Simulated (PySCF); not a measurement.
## Atomic calculation, with input and output: Pt

- system: Pt, configuration 1s2 2s2 2p6 3s2 3p6 3d10 4s2 4p6 4d10 4f14 5s2 5p6 5d9 6p1, multiplicity 3.
- method: unrestricted LC-wPBE, ANO-RCC-VTZP, spin-free X2C-1e, Gaussian nucleus (PySCF)

### Input file
```python
from pyscf import gto, scf, dft, mp, cc
import basis_set_exchange as bse
mol = gto.M(atom="Pt 0 0 0", charge=0, spin=2, symmetry="D2h",
            basis=gto.basis.parse(bse.get_basis("ANO-RCC-VTZP", elements=["Pt"], fmt="nwchem")),
            nucmod="G")
mf = dft.UKS(mol, xc="LC_WPBE").sfx2c1e()
mf.irrep_nelec = {'Ag': (11, 10), 'B1g': (3, 3), 'B2g': (3, 3), 'B3g': (3, 3), 'Au': (1, 1), 'B1u': (7, 6), 'B2u': (6, 6), 'B3u': (6, 6)}
mf.kernel()
```

The script is an equivalent of what the driver set up; the driver started from orbitals of its own, so the log can be shorter than this script's would be, and it computed the properties (radii, ⟨L²⟩, response) afterwards. It held the occupations shell by shell, which the script's counts by irreducible representation don't always enforce.

Hardware: 1 CPU thread, shared host.

### Log (extracts)
```
damping factor = 0
level_shift factor = 0
DIIS = <class 'pyscf.scf.diis.CDIIS'>
diis_start_cycle = 1
diis_space = 10
diis_damp = 0
SCF conv_tol = 1e-09
SCF conv_tol_grad = None
number electrons alpha = 40  beta = 38
XC functionals = LC_WPBE
    O. A. Vydrov and G. E. Scuseria.,  J. Chem. Phys. 125, 234109 (2006)
cycle= 1 E= -18414.7829447557  delta_E= -0.0193  |g|= 0.257  |ddm|= 0.145
cycle= 2 E= -18414.7834890985  delta_E= -0.000544  |g|= 0.249  |ddm|= 0.0978
cycle= 3 E= -18414.7900202473  delta_E= -0.00653  |g|= 0.0229  |ddm|= 0.0615
cycle= 4 E= -18414.7906666893  delta_E= -0.000646  |g|= 0.0111  |ddm|= 0.0365
cycle= 5 E= -18414.7918383683  delta_E= -0.00117  |g|= 0.00721  |ddm|= 0.0985
cycle= 6 E= -18414.792482863  delta_E= -0.000644  |g|= 0.00302  |ddm|= 0.127
cycle= 7 E= -18414.7924933666  delta_E= -1.05e-05  |g|= 0.00056  |ddm|= 0.00907
cycle= 8 E= -18414.7924965814  delta_E= -3.21e-06  |g|= 0.000177  |ddm|= 0.00985
cycle= 9 E= -18414.7924966033  delta_E= -2.19e-08  |g|= 1.25e-05  |ddm|= 0.000396
cycle= 10 E= -18414.7924966036  delta_E= -2.76e-10  |g|= 2.68e-06  |ddm|= 4.86e-05
converged SCF energy = -18414.7924966036  <S^2> = 2.0015877  2S+1 = 3.0010583
```

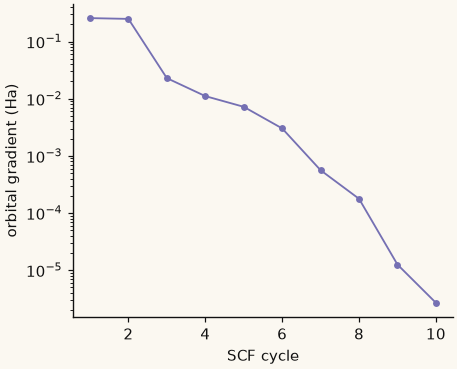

*Convergence: orbital gradient against the SCF cycle.*

The residual falls almost steadily, with no more than small rises or pauses. It goes from 0.26 to 2.7×10⁻⁶ in 10 steps.

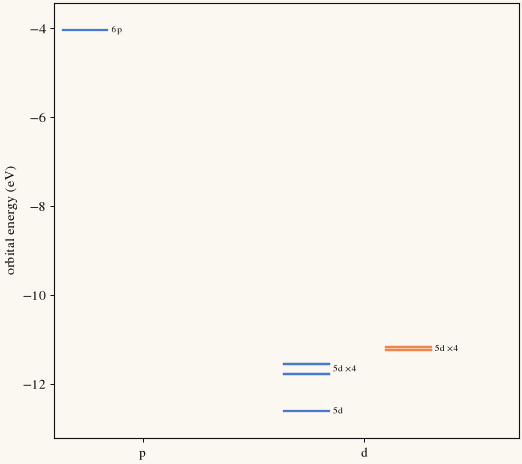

*Orbital energies of the mean field, from the top down to −12.6 eV, by angular momentum, α spin at the left of each column and β at the right; ×n counts the orbitals under one label.*

The highest filled orbital is 6p α at −4.04 eV, the lowest empty one s α at −3.22 eV.

### Results in brief

```
      quantity                   value
       outcome               converged
  total energy     −18414.7925 hartree
          ⟨S²⟩                   2.002
          ⟨L²⟩                    8.58
SCF iterations                      10
      CPU time  26 s (integrals apart)
```

### Notes

This is not the ground configuration of the species. ⟨L²⟩ departs from that of the intended term, so the determinant mixes terms.
